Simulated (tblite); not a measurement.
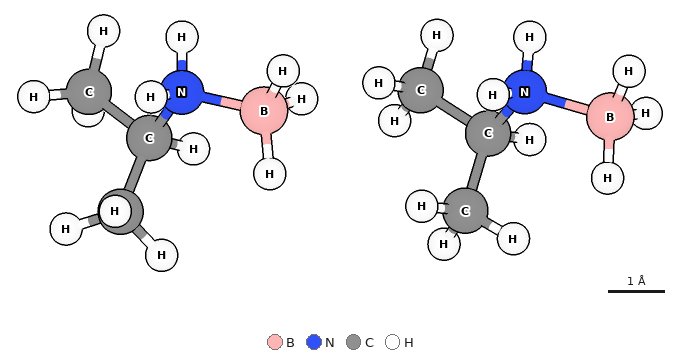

Two geometries of C3H12BN, drawn at one scale. One is the start of a relaxation, the other its converged end. Style: ball-and-stick. Shown at a tilt.

All numbers below come from tblite, GFN2-xTB geometry optimisation, gas phase. 

**Which geometry has the lower energy?**

The right one is the relaxed one. The largest move after the best rigid fit is that of an H atom, 0.89 Å. By element the largest moves are H 0.89 Å, B 0.18 Å, C 0.16 Å, N 0.06 Å. Some distances before and after: B–N 1.533 → 1.649 Å, C–N 1.426 → 1.469 Å, C–H 1.128 → 1.087 Å, H–N 1.051 → 1.015 Å. Bond angles that change, for instance: N–B–H 110.9° → 105.9°, H–B–H 107.4° → 112.1°, C–C–H 115.1° → 110.3°. Groups turn about C–C by about 50°, C–C by about 25°. Over 84 geometry steps the energy falls by 0.627 eV.

Timing: the GFN2-xTB geometry optimisation behind this (17 atoms in its input) needed 0.31 s of wall time on one thread of Arm Neoverse V2, with a peak memory of 0.18 GiB. The host was shared, so the time is rough.
